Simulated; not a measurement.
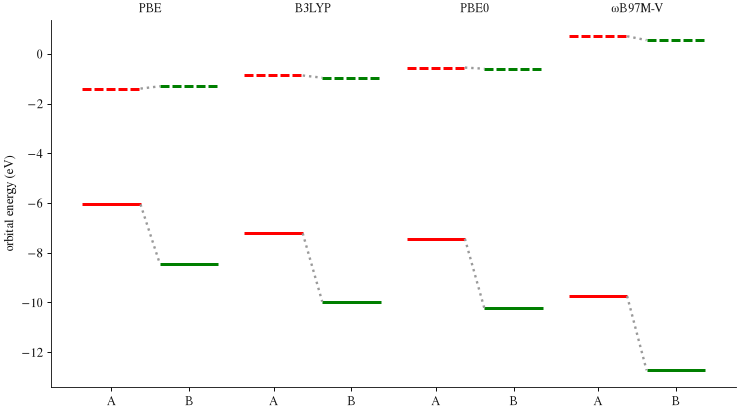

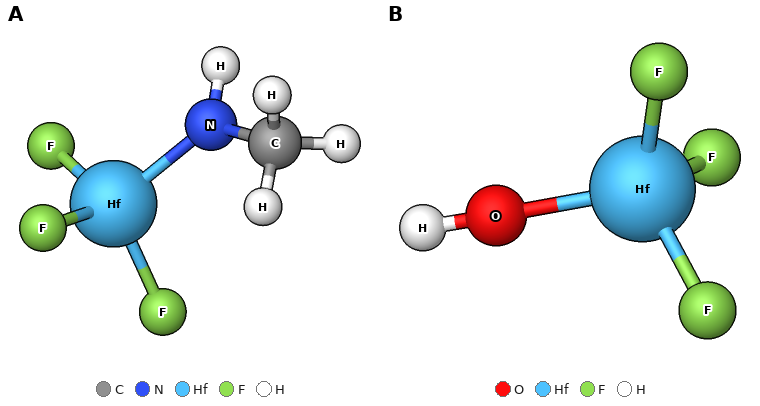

One change: A, CH₄F₃HfN (SMILES C[NH][Hf]([F])([F])[F]), becomes B, HfHOF₃ (SMILES [OH][Hf]([F])([F])[F]). CH₄N (bound through N) on Hf is replaced by OH. HOMO (solid) and LUMO (dashed) computed in def2-TZVPP at PBE0-D4/def2-TZVP geometries, both minima by their frequencies, gas phase. Empty levels above zero depend strongly on the basis.

What does the change do to HOMO and LUMO?

PBE: the HOMO falls by 2.40 eV, the LUMO rises by 0.09 eV, and the separation goes from 4.66 to 7.16 eV. B3LYP: the HOMO falls by 2.74 eV, the LUMO falls by 0.09 eV, and the separation goes from 6.35 to 9.00 eV. PBE0: the HOMO falls by 2.80 eV, the LUMO falls by 0.05 eV, and the separation goes from 6.89 to 9.64 eV. ωB97M-V: the HOMO falls by 2.99 eV, the LUMO falls by 0.16 eV, and the separation goes from 10.45 to 13.28 eV.

Do the functionals agree on the effect?

Not on every direction; the HOMO shift lies between −2.99 and −2.40 eV and the LUMO shift between −0.16 and 0.09 eV, while the separations themselves differ by up to 6.1 eV between functionals.

Caveats: core potentials past krypton; spin-orbit coupling is left out, and with Hf it can shift these values.
